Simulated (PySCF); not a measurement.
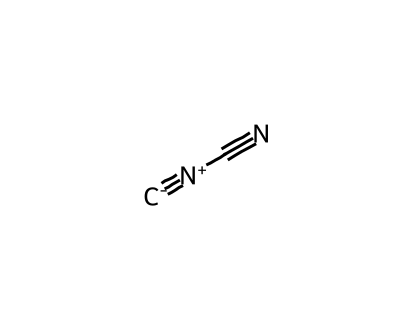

Source: calculation with PySCF.

A structural formula.

**Write the SMILES.**

[C-]#[N+]C#N

**Give the formula, hydrogens included.**

C2N2.

**An optimisation with PBE0-D3(BJ)/def2-SVP gave a structure of which point group?**

C∞v.

Time and hardware: the PBE0-D3(BJ)/def2-SVP geometry optimisation behind this (4 atoms in its input) took 1.8 s (wall time) on one thread (processor not recorded).
